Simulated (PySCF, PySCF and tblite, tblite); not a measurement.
# C6H9FO: a path driven as rotation about a bond, and NMR exchange, part 2 of 2

PySCF and tblite. Atoms count from 0. The steps go on from the part before.

## (7) Shieldings, saddle of leg 1: B3LYP/pcSseg-1

The job: settings as JSON, then the geometry in Å.

```
{"job": {"kind": "nmr", "xc": "B3LYP", "basis": "pcSseg-1", "pop": false}, "charge": 0, "multiplicity": 1}
C     -0.397358    -2.186556    -0.368449
C     -0.121192    -1.042604     0.235255
C     -1.142859    -0.166578     0.910867
C     -1.727300     0.895520    -0.023881
O      1.200701    -0.619721     0.330303
C      1.559021     0.446954    -0.426739
C      2.638601     1.161452    -0.145166
F      3.008014     2.174507    -0.954757
H      0.373556    -2.771430    -0.837928
H     -1.398764    -2.574580    -0.393784
H     -1.951211    -0.800154     1.277893
H     -0.671614     0.322588     1.765969
H     -2.130080     0.430204    -0.920904
H     -0.972988     1.622867    -0.314186
H     -2.530880     1.427113     0.480079
H      0.956947     0.669286    -1.299927
H      3.307407     1.011130     0.685355
```

The program printed:

```text
coarse grid: 14272 points
cycle   1  E = -408.8423775688  dE =  1.026e+00  |g| = 7.215e-01  |ddm| = 3.646e+00
cycle   2  E = -408.7531280666  dE =  8.925e-02  |g| = 1.018e+00  |ddm| = 1.223e+00
cycle   3  E = -408.9369836953  dE = -1.839e-01  |g| = 1.413e-01  |ddm| = 7.669e-01
cycle   4  E = -408.9405661437  dE = -3.582e-03  |g| = 5.143e-02  |ddm| = 1.278e-01
cycle   5  E = -408.9410320184  dE = -4.659e-04  |g| = 2.190e-02  |ddm| = 5.295e-02
cycle   6  E = -408.9411391389  dE = -1.071e-04  |g| = 5.981e-03  |ddm| = 2.351e-02
cycle   7  E = -408.9411473946  dE = -8.256e-06  |g| = 1.518e-03  |ddm| = 5.696e-03
final grid: 138408 points
cycle   8  E = -409.0201389322  dE = -4.145e-05  |g| = 8.106e-03  |ddm| = 2.190e-02
cycle   9  E = -409.0201252521  dE =  1.368e-05  |g| = 1.168e-02  |ddm| = 1.363e-02
cycle  10  E = -409.0201529290  dE = -2.768e-05  |g| = 1.259e-03  |ddm| = 8.321e-03
cycle  11  E = -409.0201532438  dE = -3.148e-07  |g| = 1.963e-04  |ddm| = 9.818e-04
cycle  12  E = -409.0201532504  dE = -6.615e-09  |g| = 1.081e-04  |ddm| = 2.276e-04
cycle  13  E = -409.0201532529  dE = -2.434e-09  |g| = 2.752e-05  |ddm| = 1.018e-04
cycle  14  E = -409.0201532530  dE = -1.510e-10  |g| = 1.067e-05  |ddm| = 2.733e-05
converged SCF energy = -409.0201532530

GIAO shielding tensors (ppm)
atom      isotropic    diamagn.    paramagn.     s11        s22        s33       span
  0 C       75.093     254.272    -179.179    -27.880    103.693    149.466    177.347
  1 C        3.439     255.242    -251.803   -116.866     38.141     89.041    205.907
  2 C      147.885     247.562     -99.677    135.698    139.073    168.886     33.188
  3 C      162.015     247.319     -85.304    144.610    161.983    179.453     34.842
  4 O      179.113     400.239    -221.126     92.290    214.886    230.164    137.874
  5 C       33.912     256.638    -222.726    -52.059     63.690     90.106    142.165
  6 C       29.530     250.369    -220.839    -47.874     58.419     78.045    125.918
  7 F      358.381     470.128    -111.747    300.601    355.349    419.194    118.593
  8 H       26.848      31.173      -4.326     23.512     25.566     31.465      7.954
  9 H       27.055      31.645      -4.590     24.291     25.708     31.167      6.876
 10 H       29.429      30.723      -1.293     25.224     28.775     34.288      9.065
 11 H       29.777      31.304      -1.528     26.680     28.778     33.872      7.192
 12 H       30.853      31.044      -0.191     27.641     29.256     35.661      8.019
 13 H       30.205      31.878      -1.673     25.842     30.193     34.580      8.738
 14 H       30.504      28.953       1.552     26.547     27.600     37.367     10.820
 15 H       25.036      32.986      -7.950     21.128     24.543     29.436      8.308
 16 H       24.455      30.316      -5.861     22.774     22.877     27.715      4.941
```

Wall time 25 s (1 thread of Arm Neoverse V1, shared host); peak memory 0.86 GiB.

In short: HOMO -6.38 eV, LUMO -0.21 eV; dipole 2.07 D.

## (8) Shieldings, end: B3LYP/pcSseg-1

The job: settings as JSON, then the geometry in Å.

```
{"job": {"kind": "nmr", "xc": "B3LYP", "basis": "pcSseg-1", "pop": false}, "charge": 0, "multiplicity": 1}
C     -0.374725    -2.367086     0.080349
C     -0.159334    -1.063009     0.211432
C     -1.205275    -0.102898     0.706786
C     -1.640135     0.869548    -0.391800
O      1.064886    -0.591657    -0.206101
C      1.522506     0.622355     0.169239
C      2.581351     1.157210    -0.425252
F      3.054594     2.348570    -0.009489
H      0.393241    -3.017682    -0.295789
H     -1.319877    -2.805259     0.335394
H     -2.064626    -0.687370     1.035007
H     -0.842390     0.454696     1.574226
H     -2.036890     0.317713    -1.240716
H     -0.804679     1.474630    -0.737951
H     -2.414166     1.535221    -0.017697
H      1.040039     1.142265     0.986388
H      3.145894     0.730540    -1.236910
```

The program printed:

```text
coarse grid: 14272 points
cycle   1  E = -408.8433507691  dE =  1.055e+00  |g| = 7.217e-01  |ddm| = 3.643e+00
cycle   2  E = -408.7553062570  dE =  8.804e-02  |g| = 1.007e+00  |ddm| = 1.226e+00
cycle   3  E = -408.9397854367  dE = -1.845e-01  |g| = 1.305e-01  |ddm| = 7.529e-01
cycle   4  E = -408.9429820581  dE = -3.197e-03  |g| = 4.394e-02  |ddm| = 1.122e-01
cycle   5  E = -408.9433353179  dE = -3.533e-04  |g| = 1.819e-02  |ddm| = 4.283e-02
cycle   6  E = -408.9434023429  dE = -6.703e-05  |g| = 6.459e-03  |ddm| = 2.015e-02
cycle   7  E = -408.9434117987  dE = -9.456e-06  |g| = 1.443e-03  |ddm| = 6.251e-03
final grid: 138408 points
cycle   8  E = -409.0222235499  dE = -4.775e-05  |g| = 7.517e-03  |ddm| = 2.819e-02
cycle   9  E = -409.0222135155  dE =  1.003e-05  |g| = 1.028e-02  |ddm| = 1.255e-02
cycle  10  E = -409.0222362631  dE = -2.275e-05  |g| = 1.250e-03  |ddm| = 7.575e-03
cycle  11  E = -409.0222365617  dE = -2.986e-07  |g| = 1.949e-04  |ddm| = 9.928e-04
cycle  12  E = -409.0222365683  dE = -6.622e-09  |g| = 1.056e-04  |ddm| = 2.220e-04
cycle  13  E = -409.0222365707  dE = -2.411e-09  |g| = 3.212e-05  |ddm| = 1.048e-04
cycle  14  E = -409.0222365709  dE = -2.042e-10  |g| = 1.216e-05  |ddm| = 3.315e-05
converged SCF energy = -409.0222365709

GIAO shielding tensors (ppm)
atom      isotropic    diamagn.    paramagn.     s11        s22        s33       span
  0 C       85.311     253.437    -168.125     -8.399    118.596    145.738    154.137
  1 C       10.910     255.493    -244.584   -103.731     46.820     89.640    193.370
  2 C      151.476     249.473     -97.997    136.253    150.660    167.513     31.260
  3 C      166.545     247.195     -80.650    151.843    165.690    182.103     30.260
  4 O      178.943     399.657    -220.715     88.223    178.105    270.501    182.278
  5 C       40.913     255.444    -214.532    -48.886     65.356    106.268    155.154
  6 C       29.285     250.333    -221.048    -46.622     57.872     76.604    123.226
  7 F      357.804     469.433    -111.629    294.855    359.914    418.643    123.788
  8 H       27.352      31.087      -3.735     24.664     25.337     32.055      7.391
  9 H       27.530      31.314      -3.784     25.178     25.874     31.538      6.360
 10 H       29.609      31.435      -1.826     25.396     28.902     34.528      9.132
 11 H       29.231      31.762      -2.530     26.387     27.918     33.390      7.003
 12 H       30.868      30.543       0.325     27.287     28.743     36.572      9.286
 13 H       30.246      31.771      -1.525     25.253     30.869     34.616      9.364
 14 H       30.696      29.173       1.523     26.739     27.715     37.635     10.896
 15 H       24.422      32.678      -8.256     20.665     22.567     30.035      9.371
 16 H       24.395      30.475      -6.080     22.444     22.847     27.893      5.449
```

Wall time 25 s (1 thread of Arm Neoverse V1, shared host); peak memory 0.82 GiB.

This run: HOMO -6.06 eV, LUMO 0.02 eV; dipole 1.80 D.

## (9) The path in numbers

The job: settings as JSON, then the geometry in Å.

```
{"job": {"smiles": "C=C(CC)O/C=C/F", "charge": 0, "mult": 1, "motion": "rotation", "what": "enol ether", "atoms": [1, 4], "drives": [{"terms": [["t", [0, 1, 4, 5], 0.5], ["t", [2, 1, 4, 5], 0.5]], "by": 180, "n": 12}], "study": "path", "level": {"kind": "nmr", "xc": "B3LYP", "basis": "pcSseg-1"}, "fields": [100, 300, 700], "first": 4, "seed": 15, "kind": "path"}, "charge": 0, "multiplicity": 1}
C     -0.124881    -1.768900    -0.459711
C     -0.202368    -0.648465     0.245004
C     -1.417907    -0.214967     1.014663
C     -2.171441     0.883116     0.262852
O      0.809022     0.272562     0.382141
C      1.806946     0.309216    -0.531004
C      2.962105     0.898073    -0.256948
F      3.914831     0.993532    -1.203301
H      0.760390    -2.074564    -0.988017
H     -0.966817    -2.432449    -0.511247
H     -2.070406    -1.072153     1.176642
H     -1.093331     0.170327     1.982872
H     -2.506051     0.517769    -0.705490
H     -1.525362     1.743443     0.105749
H     -3.040240     1.201917     0.832977
H      1.614081    -0.114563    -1.509100
H      3.244428     1.348135     0.680231
```

The program printed:

```text
stationary points (kcal/mol above the start)
  n  kind          group   xTB      DFT    lowest mode
  0  minimum      C1       0.00     0.00      43.0
  1  saddle       C1       4.38     4.35     -59.0
  2  minimum      C1       2.22     2.99      49.4

GFN2-xTB energies: T/K, barrier G, reaction G (kcal/mol), k forward, k back (1/s)
 150.00     4.29     2.25   1.78e+06   3.33e+09
 200.00     4.37     2.25   6.99e+07   2.02e+10
 250.00     4.47     2.25   6.51e+08   6.05e+10
 298.15     4.57     2.25   2.79e+09   1.24e+11
 350.00     4.68     2.24   8.67e+09   2.17e+11
 400.00     4.81     2.23   1.97e+10   3.26e+11
 500.00     5.07     2.20   6.34e+10   5.79e+11

B3LYP/pcSseg-1 + D3(BJ) energies: T/K, barrier G, reaction G (kcal/mol), k forward, k back (1/s)
 150.00     4.26     3.02   1.97e+06   4.87e+10
 200.00     4.34     3.02   7.54e+07   1.51e+11
 250.00     4.44     3.02   6.91e+08   3.03e+11
 298.15     4.54     3.02   2.94e+09   4.79e+11
 350.00     4.65     3.01   9.05e+09   6.86e+11
 400.00     4.78     3.00   2.05e+10   8.91e+11
 500.00     5.04     2.97   6.53e+10    1.3e+12
```

Barriers by level (kcal/mol; entropies in cal/(mol K)). Zero-point and thermal terms come from xTB in every row. ΔG‡ leaves symmetry out; the rate counts one path; effective ΔG‡, where given, is the barrier that would give that rate by Eyring's equation alone:

| level | ΔE‡ | with zero-point | ΔH‡ | ΔS‡ | ΔG‡ (298 K) | ΔE of reaction | k at 298 K (1/s) | effective ΔG‡ |
| --- | --- | --- | --- | --- | --- | --- | --- | --- |
| GFN2-xTB | 4.38 | 4.14 | 3.68 | -3.0 | 4.57 | 2.22 | 2.8e+09 | 4.57 |
| B3LYP/pcSseg-1 + D3(BJ) | 4.35 | 4.11 | 3.65 | -3.0 | 4.54 | 2.99 | 2.9e+09 | 4.54 |

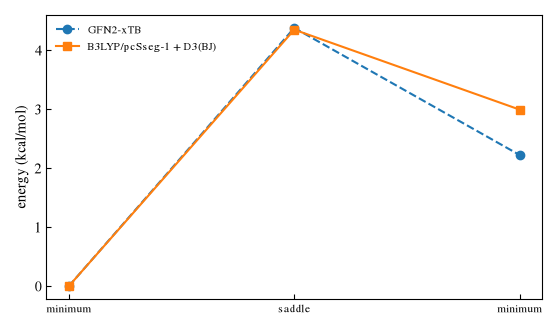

The xTB stationary points, at both levels.

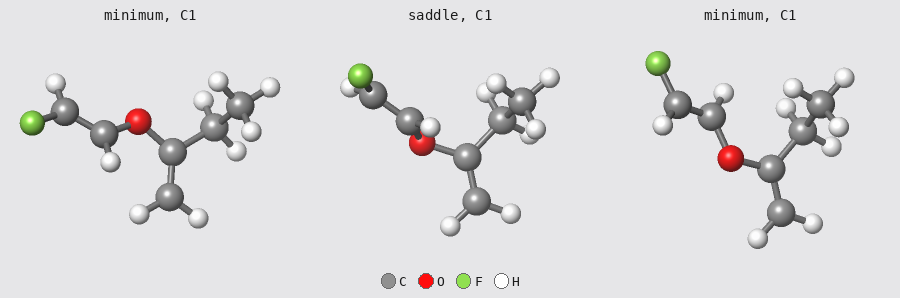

The stationary points in order.

Sites that the driver pairs across this motion, and where their lines would merge (no couplings; faster rotations or exchange between molecules can average them sooner):

| nucleus | sites: shielding (ppm) | proton frequency (MHz) | spread (Hz) | coalescence (K) | lines at 298 K |
| --- | --- | --- | --- | --- | --- |
| ¹⁹F | F7: 352.9; F7 (end): 357.8 | 700 | 3239 | not given | – |
| ¹³C | C0: 94.1; C0 (end): 85.3 | 700 | 1546 | not given | – |
| ¹³C | C2: 146.5; C2 (end): 151.5 | 700 | 882 | not given | – |
| ¹³C | C1: 5.9; C1 (end): 10.9 | 700 | 875 | not given | – |
| ¹⁷O | O4: 170.4; O4 (end): 178.9 | 700 | 807 | not given | – |
| ¹³C | C3: 164.2; C3 (end): 166.5 | 700 | 418 | not given | – |
| ¹³C | C5: 39.0; C5 (end): 40.9 | 700 | 343 | not given | – |
| ¹³C | C6: 27.7; C6 (end): 29.3 | 700 | 287 | not given | – |

A dash: the driver gave no coalescence for this row (it judged the minor form too scarce).

Rows that set an atom against itself at the end compare its shielding in the two forms.

Lines of quadrupolar nuclei are broad, so their coalescence could hardly be seen.

## (10) What came out

This closing draws on all 2 parts.

```
                         quantity                             value
barrier (B3LYP/pcSseg-1 + D3(BJ))  ΔE‡ 4.3, ΔG‡(298 K) 4.5 kcal/mol
               barrier (GFN2-xTB)                  ΔE‡ 4.4 kcal/mol
                    rate at 298 K                       2.9e+09 s⁻¹
                  end of the path       3.0 kcal/mol from the start
```

**Reading.** DFT puts the top 4.3 kcal/mol above the start (xTB: 4.4); the rate from the DFT barrier is 2.9e+09 s⁻¹ at 298 K. An error of 1.4 kcal/mol changes that rate tenfold.
